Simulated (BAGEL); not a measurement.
**B3LYP/6-31G(d) (density fitting with cc-pvqz-jkfit, spherical functions) run of C6H10O (cyclohexanone)**

What is the energy change on altering one bond length of C6H10O (cyclohexanone) at B3LYP/6-31G* (density fitting with cc-pvqz-jkfit, spherical functions)? 

Program for the calculation: BAGEL 1.2.2.

2 further runs of the same task are left out: 2 set aside as unsound or not needed.

### 1 The system as given

C6H10O has 17 atoms, charge 0, and is taken as a singlet. As SMILES, `O=C1CCCCC1`. The shape is that of a PBE0-D4/def2-TZVP optimisation. This is one conformer, not always the lowest.

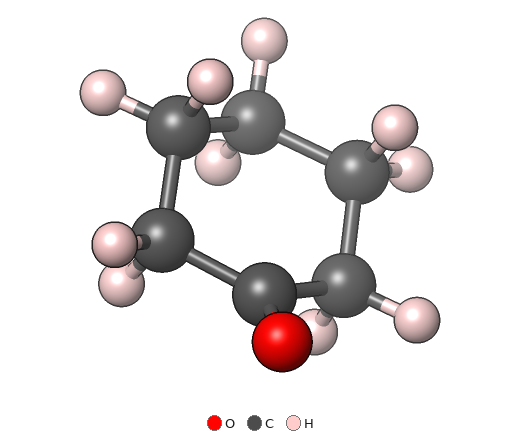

The structure, seen from a chosen angle (oxygen red, carbon dark grey, hydrogen pink).

### 2 The energy at B3LYP/6-31G(d) (density fitting with cc-pvqz-jkfit, spherical functions)

calc.json

```json
{ "bagel" : [

{
  "title" : "molecule",
  "basis" : "6-31gs.json",
  "df_basis" : "cc-pvqz-jkfit",
  "angstrom" : true,
  "geometry" : [
    { "atom" : "O", "xyz" : [      -0.707050,      -1.990720,       1.679970 ] },
    { "atom" : "C", "xyz" : [      -0.276090,      -1.006960,       1.130500 ] },
    { "atom" : "C", "xyz" : [       1.071500,      -0.983390,       0.450670 ] },
    { "atom" : "C", "xyz" : [       0.978940,      -0.413050,      -0.965140 ] },
    { "atom" : "C", "xyz" : [       0.278700,       0.937220,      -0.977400 ] },
    { "atom" : "C", "xyz" : [      -1.107560,       0.839550,      -0.358990 ] },
    { "atom" : "C", "xyz" : [      -1.047750,       0.288870,       1.066330 ] },
    { "atom" : "H", "xyz" : [       1.486080,      -1.992120,       0.464880 ] },
    { "atom" : "H", "xyz" : [       1.728570,      -0.341250,       1.052020 ] },
    { "atom" : "H", "xyz" : [       1.980680,      -0.333630,      -1.395730 ] },
    { "atom" : "H", "xyz" : [       0.422850,      -1.114500,      -1.597710 ] },
    { "atom" : "H", "xyz" : [       0.207870,       1.314750,      -2.001370 ] },
    { "atom" : "H", "xyz" : [       0.878510,       1.664790,      -0.416230 ] },
    { "atom" : "H", "xyz" : [      -1.599670,       1.815780,      -0.355610 ] },
    { "atom" : "H", "xyz" : [      -1.731180,       0.178640,      -0.971940 ] },
    { "atom" : "H", "xyz" : [      -2.039630,       0.124490,       1.489130 ] },
    { "atom" : "H", "xyz" : [      -0.524770,       1.011520,       1.706640 ] }
  ]
},

{ "title" : "ks", "xc_func" : "b3lyp" },

{ "title" : "print", "file" : "orbitals.molden", "orbitals" : true }

]}
```

The basis set 6-31G* is read from a file made from the Basis Set Exchange's data (not shown).

The run is started by

```console
BAGEL_NUM_THREADS=1 BAGEL calc.json > calc.out
```

The program printed:

```text
* using 1 threads per process

  ===============================================================
  ===============================================================

  *** Geometry ***

  { "atom" : "O", "xyz" : [     -1.336131,     -3.761916,      3.174683 ] },
  { "atom" : "C", "xyz" : [     -0.521734,     -1.902879,      2.136335 ] },
  { "atom" : "C", "xyz" : [      2.024842,     -1.858338,      0.851643 ] },
  { "atom" : "C", "xyz" : [      1.849928,     -0.780551,     -1.823850 ] },
  { "atom" : "C", "xyz" : [      0.526667,      1.771089,     -1.847018 ] },
  { "atom" : "C", "xyz" : [     -2.092985,      1.586520,     -0.678393 ] },
  { "atom" : "C", "xyz" : [     -1.979961,      0.545885,      2.015072 ] },
  { "atom" : "H", "xyz" : [      2.808284,     -3.764561,      0.878496 ] },
  { "atom" : "H", "xyz" : [      3.266524,     -0.644869,      1.988030 ] },
  { "atom" : "H", "xyz" : [      3.742943,     -0.630469,     -2.637547 ] },
  { "atom" : "H", "xyz" : [      0.799071,     -2.106100,     -3.019234 ] },
  { "atom" : "H", "xyz" : [      0.392817,      2.484517,     -3.782041 ] },
  { "atom" : "H", "xyz" : [      1.660143,      3.145997,     -0.786561 ] },
  { "atom" : "H", "xyz" : [     -3.022938,      3.431327,     -0.672006 ] },
  { "atom" : "H", "xyz" : [     -3.271456,      0.337581,     -1.836700 ] },
  { "atom" : "H", "xyz" : [     -3.854342,      0.235252,      2.814048 ] },
  { "atom" : "H", "xyz" : [     -0.991672,      1.911496,      3.225082 ] },

  Number of auxiliary basis functions:     1252

  Since a DF basis is specified, we compute 2- and 3-index integrals:
    o Being stored without compression. Storage requirement is 0.139 GB

  Number of basis functions:      118
  Number of electrons      :       54

    * METHOD: MOLECULE                             3.12

  *** Kohn-Sham DFT ***

    * Removing 39969 points whose weight is below 1.00e-10
    * Grid points: 213433

  === Nuclear Repulsion ===
   311.1852842824

       - DIIS with orbital gradients will be used.

  === KS iteration (b3lyp / 6-31gs.json) ===
      0       -254.64617054          0.13976794           2.01
      1       -223.17860149          0.14011937           1.76
      2       -172.77567461          0.21940086           1.79
      3       -272.65257394          0.15463648           1.78
      4       -299.95979386          0.07333506           1.85
      5       -306.61958446          0.04796819           1.75
      6       -309.45706243          0.02044258           1.82
      7       -309.78391121          0.01018588           1.80
      8       -309.84705380          0.00684626           1.76
      9       -309.88149807          0.00181690           1.83
     10       -309.88449012          0.00050123           1.87
     11       -309.88472466          0.00012260           1.79
     12       -309.88473946          0.00001400           1.83
     13       -309.88473961          0.00000473           1.82
     14       -309.88473963          0.00000247           1.75
     15       -309.88473963          0.00000093           1.74
     16       -309.88473963          0.00000049           1.83
     17       -309.88473963          0.00000009           1.85
     18       -309.88473963          0.00000002           1.91
     19       -309.88473963          0.00000000           1.80
    * SCF iteration converged.

    * Permanent dipole moment:
           (   -0.395109,    -0.950636,     0.604378) a.u.

    * METHOD: KS                                  39.05

    * METHOD: PRINT                                0.07

  ===============================================================
```

It took 43 s on 1 thread of AMD EPYC 7R43 (Zen 3), shared host; peak memory 1.2 GiB.

### 3 The distorted shape at the same level

calc.json

```json
{ "bagel" : [

{
  "title" : "molecule",
  "basis" : "6-31gs.json",
  "df_basis" : "cc-pvqz-jkfit",
  "angstrom" : true,
  "geometry" : [
    { "atom" : "O", "xyz" : [   -0.623638,   -1.885505,    1.774854 ] },
    { "atom" : "C", "xyz" : [   -0.192678,   -0.901745,    1.225384 ] },
    { "atom" : "C", "xyz" : [    1.154912,   -0.878175,    0.545554 ] },
    { "atom" : "C", "xyz" : [    1.062352,   -0.307835,   -0.870256 ] },
    { "atom" : "C", "xyz" : [    0.362112,    1.042435,   -0.882516 ] },
    { "atom" : "C", "xyz" : [   -1.024148,    0.944765,   -0.264106 ] },
    { "atom" : "C", "xyz" : [   -0.964338,    0.394085,    1.161214 ] },
    { "atom" : "H", "xyz" : [    1.569492,   -1.886905,    0.559764 ] },
    { "atom" : "H", "xyz" : [    1.811982,   -0.236035,    1.146904 ] },
    { "atom" : "H", "xyz" : [    2.064092,   -0.228415,   -1.300846 ] },
    { "atom" : "H", "xyz" : [    0.422850,   -1.114500,   -1.597710 ] },
    { "atom" : "H", "xyz" : [    0.291282,    1.419965,   -1.906486 ] },
    { "atom" : "H", "xyz" : [    0.961922,    1.770005,   -0.321346 ] },
    { "atom" : "H", "xyz" : [   -1.516258,    1.920995,   -0.260726 ] },
    { "atom" : "H", "xyz" : [   -1.647768,    0.283855,   -0.877056 ] },
    { "atom" : "H", "xyz" : [   -1.956218,    0.229705,    1.584014 ] },
    { "atom" : "H", "xyz" : [   -0.441358,    1.116735,    1.801524 ] }
  ]
},
{ "title" : "ks", "xc_func" : "b3lyp" },
{ "title" : "print", "file" : "orbitals.molden", "orbitals" : true }

]}
```

The basis set 6-31G* is read from a file made from the Basis Set Exchange's data (not shown).

The run is started by

```console
BAGEL_NUM_THREADS=1 BAGEL calc.json > calc.out
```

The program printed:

```text
* using 1 threads per process

  ===============================================================
  ===============================================================

  *** Geometry ***

  { "atom" : "O", "xyz" : [     -1.178505,     -3.563088,      3.353988 ] },
  { "atom" : "C", "xyz" : [     -0.364109,     -1.704051,      2.315640 ] },
  { "atom" : "C", "xyz" : [      2.182467,     -1.659510,      1.030948 ] },
  { "atom" : "C", "xyz" : [      2.007554,     -0.581724,     -1.644545 ] },
  { "atom" : "C", "xyz" : [      0.684293,      1.969917,     -1.667714 ] },
  { "atom" : "C", "xyz" : [     -1.935359,      1.785347,     -0.499088 ] },
  { "atom" : "C", "xyz" : [     -1.822335,      0.744713,      2.194376 ] },
  { "atom" : "H", "xyz" : [      2.965910,     -3.565734,      1.057801 ] },
  { "atom" : "H", "xyz" : [      3.424150,     -0.446042,      2.167334 ] },
  { "atom" : "H", "xyz" : [      3.900569,     -0.431642,     -2.458243 ] },
  { "atom" : "H", "xyz" : [      0.799071,     -2.106100,     -3.019234 ] },
  { "atom" : "H", "xyz" : [      0.550443,      2.683345,     -3.602736 ] },
  { "atom" : "H", "xyz" : [      1.817769,      3.344825,     -0.607256 ] },
  { "atom" : "H", "xyz" : [     -2.865312,      3.630154,     -0.492701 ] },
  { "atom" : "H", "xyz" : [     -3.113830,      0.536408,     -1.657396 ] },
  { "atom" : "H", "xyz" : [     -3.696716,      0.434080,      2.993353 ] },
  { "atom" : "H", "xyz" : [     -0.834046,      2.110323,      3.404387 ] },

  Number of auxiliary basis functions:     1252

  Since a DF basis is specified, we compute 2- and 3-index integrals:
    o Being stored without compression. Storage requirement is 0.139 GB

  Number of basis functions:      118
  Number of electrons      :       54

    * METHOD: MOLECULE                             2.39

  *** Kohn-Sham DFT ***

    * Removing 39762 points whose weight is below 1.00e-10
    * Grid points: 213640

  === Nuclear Repulsion ===
   310.4888651496

       - DIIS with orbital gradients will be used.

  === KS iteration (b3lyp / 6-31gs.json) ===
      0       -254.22797812          0.13976104           1.62
      1       -222.52789397          0.14869419           1.55
      2       -170.60182456          0.21453900           1.56
      3       -278.71728856          0.12349944           1.45
      4       -301.34310215          0.08872347           1.51
      5       -309.20982001          0.02551408           1.46
      6       -309.68384798          0.01395201           1.49
      7       -309.85118156          0.00489453           1.50
      8       -309.86716845          0.00279884           1.55
      9       -309.87331823          0.00051434           1.54
     10       -309.87352897          0.00009765           1.55
     11       -309.87353758          0.00003013           1.57
     12       -309.87353845          0.00000692           1.61
     13       -309.87353849          0.00000259           1.51
     14       -309.87353850          0.00000156           1.49
     15       -309.87353850          0.00000061           1.46
     16       -309.87353850          0.00000015           1.51
     17       -309.87353850          0.00000008           1.47
     18       -309.87353850          0.00000003           1.89
     19       -309.87353850          0.00000002           1.81
     20       -309.87353850          0.00000001           1.91
    * SCF iteration converged.

    * Permanent dipole moment:
           (   -0.416761,    -0.991415,     0.557693) a.u.

    * METHOD: KS                                  35.52

    * METHOD: PRINT                                0.07

  ===============================================================
```

It took 39 s on 1 thread of AMD EPYC 7R43 (Zen 3), shared host; peak memory 1.2 GiB.

### 4 Results

Level: B3LYP/6-31G* (density fitting with cc-pvqz-jkfit, spherical functions).

| quantity | value |
| --- | --- |
| first shape: total energy | -309.88474 Eh |
| first shape: dipole moment | 3.03 D |
| first shape: HOMO energy | -6.34 eV |
| first shape: LUMO energy | -0.23 eV |
| first shape: HOMO–LUMO gap | 6.11 eV |
| distorted shape: total energy | -309.87354 Eh |
| distorted shape: dipole moment | 3.08 D |
| distorted shape: HOMO energy | -6.36 eV |
| distorted shape: LUMO energy | -0.24 eV |
| distorted shape: HOMO–LUMO gap | 6.12 eV |
| energy change with the C4–H11 bond stretched from 1.096 to 1.261 Å | 0.305 eV |

In words: With the C4–H11 bond stretched from 1.096 to 1.261 Å the energy rises by 0.30 eV (7.0 kcal/mol). The first shape isn't relaxed at this level, so the change isn't measured from a minimum.
